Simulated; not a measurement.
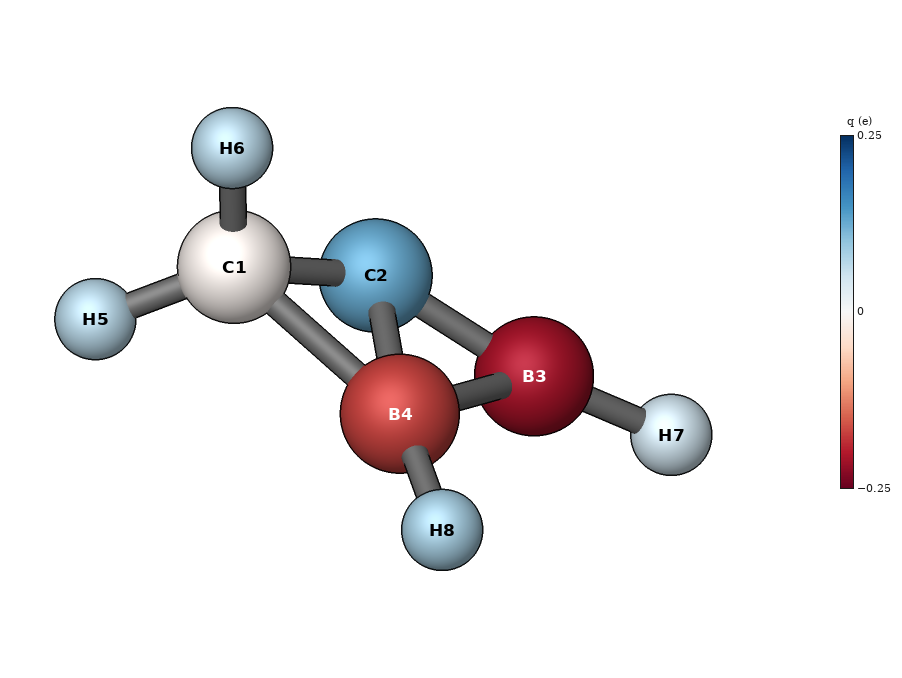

Atoms are coloured by their Mulliken charges. The geometry was computed by an optimisation with PBE-D4/def2-SVP. No frequency run is at hand to confirm it as a minimum. Level of theory: RKS PBE-D4/def2-SVP.

List the Mulliken charges.

| atom | value (e) |
| --- | --- |
| C1 | −0.01 |
| C2 | 0.13 |
| B3 | −0.21 |
| B4 | −0.17 |
| H5 | 0.07 |
| H6 | 0.07 |
| H7 | 0.05 |
| H8 | 0.08 |

Mulliken values depend strongly on the basis set and can even reverse the polarity of a bond.

Cost: the run behind this (8 atoms in its input) needed 15 s on 2 threads of Arm Neoverse V2. The host was shared, and the program was a development build.
